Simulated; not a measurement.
# Elastic response of graphene/graphane periodic stack (74 atoms)

Aim: relax graphene/graphane periodic stack (74 atoms), then change its volume and shape to read moduli from the stress.

Main program and level: unnamed code; Kohn-Sham DFT, PBEsol, PAW (set soft_2), plane waves.

## Step 1: Starting point

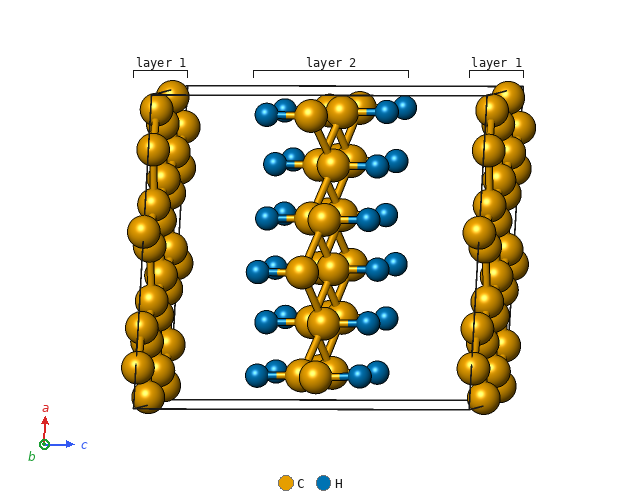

The starting structure, seen from the side, with the c axis across the page (carbon orange, hydrogen blue). Some periodic images of atoms are drawn too.

The cell holds 74 atoms: 50 C and 24 H. Cell: a = 8.834 Å, b = 8.834 Å, c = 8.340 Å, α = 90.0°, β = 90.0°, γ = 120.0°. It derives from C and CH. 13 cells of graphene (a = 2.46 Å, strained -0.40 %) and 12 cells of graphane (a = 2.54 Å, +0.40 %) on one hexagonal cell, twist 16.10 deg; facing planes 2.82, 2.84 Å apart; periodic along z; displaced by a Gaussian of 0.01 Å. Regions: layer 1, 26 atoms (26 C); layer 2, 48 atoms (24 C and 24 H).

## Step 2: Single point at the start

The forces at the start show how far the geometry lies from a minimum of this functional.

The input, input.yaml:

```yaml
crystal:
  lattice:
    - [8.8342, 0.0, 0.0]
    - [-4.4171, 7.65064, 0.0]
    - [0.0, 0.0, 8.34]
  atoms:
    - { symbol: C, position: [0.25515, 0.89513, 0.99996] }
    - { symbol: C, position: [0.20566, 0.71752, 0.99917] }
    - { symbol: C, position: [0.3337, 0.66723, 0.00064] }
    - { symbol: C, position: [0.28386, 0.48637, 0.001] }
    - { symbol: C, position: [0.56316, 0.9758, 0.99802] }
    - { symbol: C, position: [0.51312, 0.79449, 0.99837] }
    - { symbol: C, position: [0.17848, 0.12792, 0.00137] }
    - { symbol: C, position: [0.12961, 0.94937, 0.00081] }
    - { symbol: C, position: [0.40853, 0.43524, 0.99944] }
    - { symbol: C, position: [0.35946, 0.25728, 0.9986] }
    - { symbol: C, position: [0.64286, 0.74332, 0.99906] }
    - { symbol: C, position: [0.58806, 0.56419, 0.0005] }
    - { symbol: C, position: [0.87004, 0.04867, 0.00044] }
    - { symbol: C, position: [0.82177, 0.87096, 0.00064] }
    - { symbol: C, position: [0.48672, 0.20385, 0.0002] }
    - { symbol: C, position: [0.43495, 0.0241, 0.99981] }
    - { symbol: C, position: [0.71721, 0.51406, 0.99965] }
    - { symbol: C, position: [0.66768, 0.33352, 0.99893] }
    - { symbol: C, position: [0.94807, 0.82003, 0.99851] }
    - { symbol: C, position: [0.89769, 0.64127, 0.00044] }
    - { symbol: C, position: [0.79714, 0.2828, 0.0] }
    - { symbol: C, position: [0.7413, 0.10222, 0.99975] }
    - { symbol: C, position: [0.0251, 0.59063, 0.99854] }
    - { symbol: C, position: [0.97642, 0.41165, 0.00083] }
    - { symbol: C, position: [0.10345, 0.35964, 0.99966] }
    - { symbol: C, position: [0.05069, 0.17912, 0.00026] }
    - { symbol: C, position: [0.09957, 0.91955, 0.5289] }
    - { symbol: C, position: [0.10059, 0.755, 0.4689] }
    - { symbol: H, position: [0.10301, 0.92117, 0.66018] }
    - { symbol: H, position: [0.09947, 0.75381, 0.33668] }
    - { symbol: C, position: [0.26937, 0.25549, 0.5263] }
    - { symbol: C, position: [0.26729, 0.08744, 0.47241] }
    - { symbol: H, position: [0.26778, 0.25459, 0.65873] }
    - { symbol: H, position: [0.26701, 0.08849, 0.34019] }
    - { symbol: C, position: [0.09891, 0.41966, 0.52474] }
    - { symbol: C, position: [0.09996, 0.25366, 0.47136] }
    - { symbol: H, position: [0.10016, 0.42078, 0.65885] }
    - { symbol: H, position: [0.09794, 0.25305, 0.33913] }
    - { symbol: C, position: [0.26569, 0.75213, 0.52623] }
    - { symbol: C, position: [0.26593, 0.58681, 0.47135] }
    - { symbol: H, position: [0.26725, 0.75414, 0.65859] }
    - { symbol: H, position: [0.26489, 0.58411, 0.33721] }
    - { symbol: C, position: [0.43336, 0.0878, 0.52761] }
    - { symbol: C, position: [0.43341, 0.92092, 0.47065] }
    - { symbol: H, position: [0.43582, 0.08835, 0.65937] }
    - { symbol: H, position: [0.4345, 0.92104, 0.33888] }
    - { symbol: C, position: [0.43434, 0.58795, 0.52704] }
    - { symbol: C, position: [0.43288, 0.41876, 0.47058] }
    - { symbol: H, position: [0.43329, 0.58737, 0.65903] }
    - { symbol: H, position: [0.43373, 0.42103, 0.33694] }
    - { symbol: C, position: [0.60117, 0.91897, 0.52807] }
    - { symbol: C, position: [0.60064, 0.75472, 0.46986] }
    - { symbol: H, position: [0.60172, 0.92133, 0.65905] }
    - { symbol: H, position: [0.60039, 0.75443, 0.33988] }
    - { symbol: C, position: [0.76866, 0.25328, 0.52631] }
    - { symbol: C, position: [0.76722, 0.08864, 0.47172] }
    - { symbol: H, position: [0.7693, 0.25664, 0.66191] }
    - { symbol: H, position: [0.76849, 0.08774, 0.33667] }
    - { symbol: C, position: [0.60159, 0.42251, 0.52584] }
    - { symbol: C, position: [0.59947, 0.25438, 0.47142] }
    - { symbol: H, position: [0.60202, 0.42184, 0.65787] }
    - { symbol: H, position: [0.60085, 0.25506, 0.33729] }
    - { symbol: C, position: [0.76978, 0.75458, 0.52833] }
    - { symbol: C, position: [0.7664, 0.58646, 0.46797] }
    - { symbol: H, position: [0.76697, 0.75362, 0.65851] }
    - { symbol: H, position: [0.7682, 0.58618, 0.33669] }
    - { symbol: C, position: [0.93296, 0.08495, 0.52618] }
    - { symbol: C, position: [0.93204, 0.91984, 0.47038] }
    - { symbol: H, position: [0.93384, 0.08521, 0.66009] }
    - { symbol: H, position: [0.93534, 0.92018, 0.33828] }
    - { symbol: C, position: [0.93393, 0.58817, 0.52751] }
    - { symbol: C, position: [0.93449, 0.42059, 0.47178] }
    - { symbol: H, position: [0.93558, 0.58758, 0.66032] }
    - { symbol: H, position: [0.93456, 0.42009, 0.33854] }
kpoints:
  mp_grid: { grid: [3, 3, 2] }
hamiltonian:
  xc: pbesol
scf:
  occupations: { method: fermi_dirac, width: 0.05 }
output:
  forces: true
```

Run with:

```bash
$ dft run input.yaml --threads 8 --pin off --max-ram 15872MiB --backend cpu --events-out ev --progress --plain --runs-dir out
```

Numbers of over 12 decimals in the logs are rounded to 6 here.

The program printed:

```text
Engine: dft, aarch64-unknown-linux-gnu
Pseudopotentials: kind: paw
Pseudopotential: C, paw, valence charge 4, recommended cutoff 420 eV (normal), C.paw
Pseudopotential: H, paw, valence charge 1, recommended cutoff 420 eV (normal), H.paw
Functional definition: PBEsol
  exchange = pbesol_x
  correlation = pbesol_c
Crystal: 74 atoms, lattice volume = 563.678 Å³
Basis set: ecut = 420 eV, 11037 PW (Γ), exchange–correlation on 120×120×120 points (8 copies of the dense FFT grid, shifted against one another)
Bands: 186, of which v1, the nominal top of the filled ones, is band 112 counted from 1 (111 counted from 0)
Symmetry: 1 space group operations
Space group: P1 (ITA 1), of the structure as read, at distance tolerance 8.3e-5 Å
k-points: 10 of 18 (time reversal used)
Non-local potential: C, projectors of the file, l = 0: 2, l = 1: 2, l = 2: 1
Non-local potential: H, projectors of the file, l = 0: 2, l = 1: 1
PAW form: soft (Blöchl's): semilocal exchange-correlation on the pseudo side does not see the compensation charge
PAW frozen core: C, regenerated for the run's functional, and the local potential with it (the file was generated under x = pbe(κ = 0.804, μ = 0.219515), c = pbe(β = 0.066725))
PAW one-centre angular grid: C, 110 points (default); XC on 64 Gauss nodes
PAW one-centre angular grid: H, 110 points (default); XC on 64 Gauss nodes
Initial density: superposition of atomic densities (neutral atoms: chi_scale 0, normalization atom), corrected by the library's trained network
Initial wavefunctions: pseudopotential atomic-orbital guess
Functional: x = pbesol(κ = 0.804, μ = 0.123457), c = pbesol(β = 0.046)
SCF iter   1: F=—  HF=-12716.138784 eV  |F-HF|=—  |Δ(HF+E_count)|=         —  Δρ=6.71e-3  dr2=1.15e0  ethr=1.77e-3  ⟨swp⟩=6.0  Hψ=8345  notcnv=0  defer=282
preconditioner: auto → LDOS  [metal: Δε(μ)=0.046 eV  Ē_g=15.976 eV  σ=0.050 eV  W_gap=0.23  n_scr=132 (ndim 8)  ℏωp=23.4 eV  f_vac=0.039  D(μ)=4.05/eV (n_scr^D=20)  β→1.0]
SCF iter   2: F=—  HF=-12716.252996 eV  |F-HF|=—  |Δ(HF+E_count)|=   1.14e-1  Δρ=1.10e-2  dr2=2.44e0  ethr=5.14e-4  ⟨swp⟩=2.9  Hψ=2986  notcnv=0  defer=668
preconditioner: auto → Resta (q_TF=auto, 2.339 Å⁻¹)  ε∞=3.2  [insulator: Δε(μ)=0.280 eV  Ē_g=15.917 eV  σ=0.050 eV  W_gap=0.88  n_scr=132 (ndim 8)  ℏωp=23.4 eV  f_vac=0.065  D(μ)=0.76/eV (n_scr^D=0)  ε∞_Penn≈3.2  β→0.5]
SCF iter   3: F=—  HF=-12715.635208 eV  |F-HF|=—  |Δ(HF+E_count)|=   6.18e-1  Δρ=3.32e-3  dr2=7.62e-2  ethr=5.14e-4  ⟨swp⟩=2.2  Hψ=2678  notcnv=0  defer=648
SCF iter   4: F=—  HF=-12715.649724 eV  |F-HF|=—  |Δ(HF+E_count)|=   1.45e-2  Δρ=2.80e-3  dr2=2.47e-1  ethr=3.40e-5  ⟨swp⟩=2.0  Hψ=2823  notcnv=0  defer=662
SCF iter   5: F=—  HF=-12715.607377 eV  |F-HF|=—  |Δ(HF+E_count)|=   4.23e-2  Δρ=4.50e-4  dr2=1.88e-3  ethr=3.40e-5  ⟨swp⟩=2.0  Hψ=2122  notcnv=0  defer=662
SCF iter   6: F=—  HF=-12715.607297 eV  |F-HF|=—  |Δ(HF+E_count)|=   7.95e-5  Δρ=2.18e-4  dr2=1.08e-3  ethr=8.38e-7  ⟨swp⟩=1.6  Hψ=2182  notcnv=0  defer=662
SCF iter   7: F=—  HF=-12715.607035 eV  |F-HF|=—  |Δ(HF+E_count)|=   2.62e-4  Δρ=9.01e-5  dr2=2.81e-4  ethr=4.83e-7  ⟨swp⟩=2.0  Hψ=1787  notcnv=0  defer=662
SCF iter   8: F=—  HF=-12715.606981 eV  |F-HF|=—  |Δ(HF+E_count)|=   5.37e-5  Δρ=6.76e-5  dr2=1.71e-4  ethr=1.26e-7  ⟨swp⟩=1.0  Hψ=1198  notcnv=0  defer=662
SCF iter   9: F=—  HF=-12715.606941 eV  |F-HF|=—  |Δ(HF+E_count)|=   4.04e-5  Δρ=3.74e-5  dr2=4.89e-5  ethr=7.65e-8  ⟨swp⟩=2.0  Hψ=1514  notcnv=0  defer=662
SCF iter  10: F=—  HF=-12715.607123 eV  |F-HF|=—  |Δ(HF+E_count)|=   1.82e-4  Δρ=1.04e-5  dr2=2.40e-6  ethr=2.18e-8  ⟨swp⟩=2.0  Hψ=1915  notcnv=0  defer=662
SCF iter  11: F=—  HF=-12715.607122 eV  |F-HF|=—  |Δ(HF+E_count)|=   7.60e-7  Δρ=2.78e-6  dr2=1.70e-7  ethr=1.07e-9  ⟨swp⟩=2.0  Hψ=1947  notcnv=0  defer=662
SCF iter  12: F=-12715.607122 eV  HF=-12715.607122 eV  |F-HF|=2.48e-9  |Δ(HF+E_count)|=   5.35e-8  Δρ=7.74e-7  dr2=4.33e-9  ethr=4.46e-11  ⟨swp⟩=4.0  Hψ=5037  notcnv=0
SCF 1 converged in 12 iterations: F = -12715.607122 eV  dr2 = 4.33e-9
  greatest PAW one-centre occupation: 0.680 electrons in one spin orbital (limit 2), on the C atom at site 8 (counted from 0), in its partial waves of l = 0
SCF converged after 12 iterations
Free energy (F): -12715.607122 eV
Harris-Foulkes:  -12715.607122 eV  (|F-HF|=2.48e-9)
Internal energy: -12715.576414 eV  (E = F + TS)
E sigma→0 (E₀):  -12715.591768 eV
Entropy (-TS):   -0.030708 eV (-0.415 meV/atom)
Fermi energy:    4.817788 eV
--- Per-component energies (eV) ---
  E_band       = -741.634729
  E_kinetic    = 4886.902816
  E_local      = -10028.746838  (includes V_loc(G=0)·N_el)
  E_nonlocal   = 1397.201771
  E_hartree    = 3306.945686
  E_xc         = -2603.877588
  E_vxc        = -3250.035412  (∫ρ·V_xc dr)
  E_paw        = -4784.259321  (= ΣΔE_a)
  E_vpaw       = -360.818090  (= ΣTr[D̂ρ^β])
  E_aug_tail   = -0.031353  (compensation charges beyond the density's cutoff)
  E_ewald      = -4890.766612
  E_core_change = 1.055025  (= ΣΔE_core)
  E_smearing   = -0.030708  (= −TS)
  E_closure    = -0.000000  (closes the sum)
  Σ components = -12715.607122   (vs F -12715.607122, Δ=0.00e0)
--- Forces (eV/Å), atoms counted from 1 ---
  atom   1  C      0.12306218     0.79905266     0.00021248
  atom   2  C     -0.43213928    -0.21648605     0.03196000
  atom   3  C      0.55686872    -0.52018171    -0.12058910
  atom   4  C     -1.46195087     0.54123045    -0.12150755
  atom   5  C      0.54635659    -1.05686037     0.10450284
  atom   6  C      0.13960456     0.53585056     0.07867217
  atom   7  C      0.54640452     0.28526860    -0.16432258
  atom   8  C     -0.60357774    -0.60822556    -0.08655142
  atom   9  C      1.03766988     0.14855497     0.03614658
  atom  10  C     -0.02656372    -0.75113591     0.21719960
  atom  11  C     -1.13568490     0.07417419     0.10242697
  atom  12  C      0.68718712    -0.13604380    -0.14718961
  atom  13  C     -0.26914050     0.96841319    -0.01037553
  atom  14  C     -0.54800558     0.04908649    -0.17058253
[...]
atom  73  H     -0.12282576     0.06741670     0.08582600
  atom  74  H     -0.07038886     0.04424508    -0.08824230
  max |Σ_I F_I| component: 6.54e-6 eV/Å
```

Run time: 19 s. Hardware: 8 threads of Arm Neoverse V1, shared host; peak memory 3.8 GiB; 2.5 min of CPU time.

The r.m.s. force at the start is 0.48 eV/Å.

## Step 3: Cell and atoms relaxed

Cell and atoms are freed together, to release stress as well as forces.

The input, input.yaml:

```yaml
crystal:
  lattice:
    - [8.8342, 0.0, 0.0]
    - [-4.4171, 7.65064, 0.0]
    - [0.0, 0.0, 8.34]
  atoms:
    [... the 74 atom lines of step 2 ...]
kpoints:
  mp_grid: { grid: [3, 3, 2] }
hamiltonian:
  xc: pbesol
scf:
  occupations: { method: fermi_dirac, width: 0.05 }
output:
  forces: true
relax:
  f_tol: 0.05
  max_steps: 150
  cell: {}
```

The program printed:

```text
[...]
Crystal: 74 atoms, lattice volume = 563.678 Å³
Basis set: ecut = 420 eV, 11037 PW (Γ), exchange–correlation on 120×120×120 points (8 copies of the dense FFT grid, shifted against one another)
Bands: 186, of which v1, the nominal top of the filled ones, is band 112 counted from 1 (111 counted from 0)
Symmetry: 1 space group operations
[...]
k-points: 10 of 18 (time reversal used)
[...]
SCF iter   1: F=—  HF=-12716.138784 eV  |F-HF|=—  |Δ(HF+E_count)|=         —  Δρ=6.71e-3  dr2=1.15e0  ethr=1.77e-3  ⟨swp⟩=6.0  Hψ=8345  notcnv=0  defer=282
[...]
SCF iter  11: F=—  HF=-12715.607122 eV  |F-HF|=—  |Δ(HF+E_count)|=   7.67e-7  Δρ=2.79e-6  dr2=1.73e-7  ethr=1.09e-9  ⟨swp⟩=2.0  Hψ=1947  notcnv=0  defer=662
SCF iter  12: F=-12715.607122 eV  HF=-12715.607122 eV  |F-HF|=2.52e-9  |Δ(HF+E_count)|=   5.45e-8  Δρ=7.81e-7  dr2=4.36e-9  ethr=4.46e-11  ⟨swp⟩=4.0  Hψ=5037  notcnv=0
SCF 1 converged in 12 iterations: F = -12715.607122 eV  dr2 = 4.36e-9
[...]
relax step   1: F+E_penalty+E_count = -12715.60712211 eV  Δ(F+E_penalty+E_count) = +0.000e0 eV  max|allowed force component| = 1.880e0 eV/Å  Δτ_max = 0.0000 Å  P = -0.603 GPa  Ω = 563.678 Å³  (12 SCF iters, dr2 threshold 1.00e-7 eV, accepted)
[... from here on, the SCF cycles and remarks between the steps are left out ...]
relax step   2: F+E_penalty+E_count = -12715.89004934 eV  Δ(F+E_penalty+E_count) = -2.829e-1 eV  max|allowed force component| = 6.812e-1 eV/Å  Δτ_max = 0.0664 Å  P = -0.466 GPa  Ω = 579.816 Å³  energy of the carried Pulay correction = -5.419e-2 eV  (7 SCF iters, dr2 threshold 7.40e-6 eV, accepted)
relax step   3: F+E_penalty+E_count = -12715.98210175 eV  Δ(F+E_penalty+E_count) = -9.205e-2 eV  max|allowed force component| = 4.276e-2 eV/Å  Δτ_max = 0.0272 Å  P = +0.036 GPa  Ω = 573.374 Å³  energy of the carried Pulay correction = -3.275e-2 eV  (6 SCF iters, dr2 threshold 7.40e-6 eV, accepted)
relax step   4: F+E_penalty+E_count = -12715.97496434 eV  Δ(F+E_penalty+E_count) = +7.137e-3 eV  max|allowed force component| = 1.003e-2 eV/Å  Δτ_max = 0.0075 Å  P = -0.020 GPa  Ω = 575.875 Å³  energy of the carried Pulay correction = -4.110e-2 eV  (7 SCF iters, dr2 threshold 1.24e-7 eV, accepted)
relax step   5: F+E_penalty+E_count = -12715.97625315 eV  Δ(F+E_penalty+E_count) = -1.289e-3 eV  max|allowed force component| = 6.771e-4 eV/Å  Δτ_max = 0.0011 Å  P = -0.001 GPa  Ω = 575.523 Å³  energy of the carried Pulay correction = -3.993e-2 eV  (6 SCF iters, dr2 threshold 2.89e-8 eV, accepted)
relax step   6: F+E_penalty+E_count = -12716.02541977 eV  Δ(F+E_penalty+E_count) = -4.917e-2 eV  max|allowed force component| = 3.683e-3 eV/Å  Δτ_max = 0.0000 Å  P = +0.100 GPa  Ω = 575.523 Å³  stress off target by 2.06e-1 GPa  SCF on the basis re-selected at this cell (its energy is not comparable with the rows above)  (6 SCF iters)
relax step   7: F+E_penalty+E_count = -12716.01456545 eV  Δ(F+E_penalty+E_count) = +1.085e-2 eV  max|allowed force component| = 9.993e-3 eV/Å  Δτ_max = 0.0110 Å  P = +0.029 GPa  Ω = 580.266 Å³  energy of the carried Pulay correction = -1.532e-2 eV  (7 SCF iters, dr2 threshold 1.06e-7 eV, accepted)
relax step   8: F+E_penalty+E_count = -12716.00664756 eV  Δ(F+E_penalty+E_count) = +7.918e-3 eV  max|allowed force component| = 2.151e-3 eV/Å  Δτ_max = 0.0062 Å  P = +0.008 GPa  Ω = 582.875 Å³  energy of the carried Pulay correction = -2.392e-2 eV  (7 SCF iters, dr2 threshold 1.25e-8 eV, accepted)
relax step   9: F+E_penalty+E_count = -12716.03125358 eV  Δ(F+E_penalty+E_count) = -2.461e-2 eV  max|allowed force component| = 2.703e-3 eV/Å  Δτ_max = 0.0000 Å  P = +0.039 GPa  Ω = 582.875 Å³  stress off target by 9.29e-2 GPa  SCF on the basis re-selected at this cell (its energy is not comparable with the rows above)  (6 SCF iters)
relax step  10: F+E_penalty+E_count = -12716.02224527 eV  Δ(F+E_penalty+E_count) = +9.008e-3 eV  max|allowed force component| = 2.561e-3 eV/Å  Δτ_max = 0.0070 Å  P = +0.014 GPa  Ω = 585.950 Å³  energy of the carried Pulay correction = -1.003e-2 eV  (7 SCF iters, dr2 threshold 2.16e-8 eV, accepted)
relax step  11: F+E_penalty+E_count = -12716.03190846 eV  Δ(F+E_penalty+E_count) = -9.663e-3 eV  max|allowed force component| = 2.152e-3 eV/Å  Δτ_max = 0.0000 Å  P = +0.021 GPa  Ω = 585.950 Å³  stress off target by 6.72e-2 GPa  SCF on the basis re-selected at this cell (its energy is not comparable with the rows above)  (6 SCF iters)
relax step  12: F+E_penalty+E_count = -12716.02516756 eV  Δ(F+E_penalty+E_count) = +6.741e-3 eV  max|allowed force component| = 3.005e-3 eV/Å  Δτ_max = 0.0046 Å  P = +0.002 GPa  Ω = 588.111 Å³  energy of the carried Pulay correction = -7.123e-3 eV  (7 SCF iters, dr2 threshold 1.13e-8 eV, accepted)
relax step  13: F+E_penalty+E_count = -12716.03276171 eV  Δ(F+E_penalty+E_count) = -7.594e-3 eV  max|allowed force component| = 3.430e-3 eV/Å  Δτ_max = 0.0000 Å  P = +0.006 GPa  Ω = 588.111 Å³  stress off target by 6.72e-3 GPa  SCF on the basis re-selected at this cell (its energy is not comparable with the rows above)  (6 SCF iters)
[...]
SCF converged after 6 iterations
Free energy (F): -12716.032762 eV
[...]
Internal energy: -12716.001960 eV  (E = F + TS)
E sigma→0 (E₀):  -12716.017361 eV
Entropy (-TS):   -0.030802 eV (-0.416 meV/atom)
Fermi energy:    4.494746 eV
[...]
Σ components = -12716.032762   (vs F -12716.032762, Δ=0.00e0)
--- Forces (eV/Å), atoms counted from 1 ---
  atom   1  C      0.00012998     0.00017660    -0.00010086
  atom   2  C      0.00007910    -0.00014807     0.00000837
  atom   3  C      0.00022001     0.00002207    -0.00010207
  atom   4  C     -0.00035950    -0.00002584     0.00010145
[...]
atom  74  H     -0.00002166     0.00004288     0.00310476
  max |Σ_I F_I| component: 1.56e-6 eV/Å
--- Stress (GPa, compression-positive) ---
        0.005293       0.000233       0.000163
        0.000232       0.004718      -0.000022
        0.000164      -0.000022       0.006699
  P = ⅓ Tr σ = 0.0056 GPa (0.056 kbar)
--- Relaxed structure (9 steps of the walk, 9 accepted, 4 SCFs on fresh bases) ---
  F+E_penalty+E_count = -12716.03276171 eV   max|allowed force component| = 3.430e-3 eV/Å   (the final SCF, on the basis selected at the relaxed cell)
  cell:  # Å, volume = 588.1114 Å³
    - [8.818342, -3.909172162162592e-6, 0.00295549]
    - [-4.409174, 7.636922, -0.00201593]
    - [0.00279015, -0.000586677, 8.732819]
  atoms:
    - { symbol: C, position: [0.256402, 0.897390, 0.999452] }
    - { symbol: C, position: [0.205120, 0.717904, 0.999320] }
    - { symbol: C, position: [0.333329, 0.666621, -0.000940809] }
    - { symbol: C, position: [0.282045, 0.487129, -0.00107014] }
[...]
- { symbol: H, position: [0.934089, 0.420511, 0.345549] }
```

Elapsed: 4.1 min, on 8 threads; peak memory 4 GiB; 32 min of CPU time.

The relaxation converged after 9 steps, with a largest force component of 0.0034 eV/Å.

(Part 1 of 3 ends here.)

[Logs are printed without paths, hosts, clocks, repeated set-up lines and the standing remarks that a program may print on its own settings, such as how far it seeks lower states.]

[Hosts, paths, dates, database ids (printed as entryN), source tags and the programs' standing remarks are cut or masked in the printed files.]
